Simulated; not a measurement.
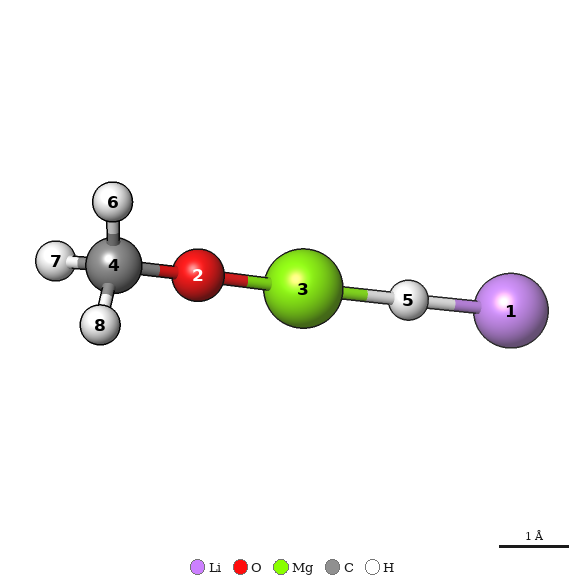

The view is orthographic, and the bar gives the scale. The species has charge +1 and is a spin singlet. The geometry was computed by an optimisation with PBE-D4/def2-SVP. No frequency run is at hand to confirm it as a minimum.

Reconstruct the coordinates (Å) as seen: x to the right, y up, z towards the viewer, origin at the mean of the atomic positions.

```xyz
8
CH4LiMgO
Li   4.15  -0.47  -2.25
O   -0.40   0.05   0.22
Mg   1.13  -0.15  -0.62
C   -1.62   0.19   0.88
H    2.66  -0.32  -1.44
H   -1.64   1.11   1.50
H   -2.47   0.25   0.16
H   -1.82  -0.67   1.55
```

The calculation behind this (8 atoms in its input) needed 29 s (wall time) on 2 threads of Arm Neoverse V2. The host was shared, so the time is rough. The program was a development build.
